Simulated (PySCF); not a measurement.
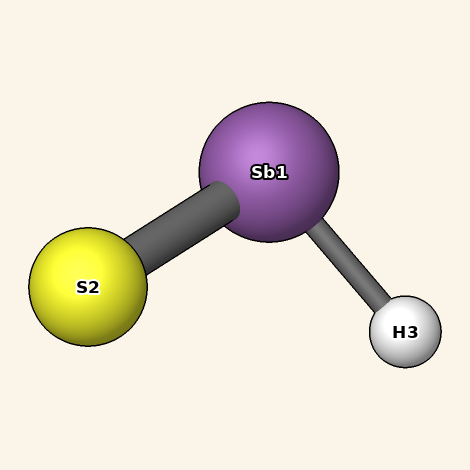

The thickness of each stick grows with its Mayer bond order. The computed structure is the end point of a PBE0/def2-TZVP with core potentials optimisation. Computed with PBE0/def2-TZVP, core potentials on Sb (PySCF 2.14.0).

List the Mayer bond orders of Sb1–S2, Sb1–H3.

| bond | Mayer order | length (Å) |
| --- | --- | --- |
| Sb1–S2 | 2.06 | 2.220 |
| Sb1–H3 | 0.92 | 1.737 |

Cost: the PySCF run behind this (3 atoms in its input) took 36 s on 4 threads (processor not recorded).
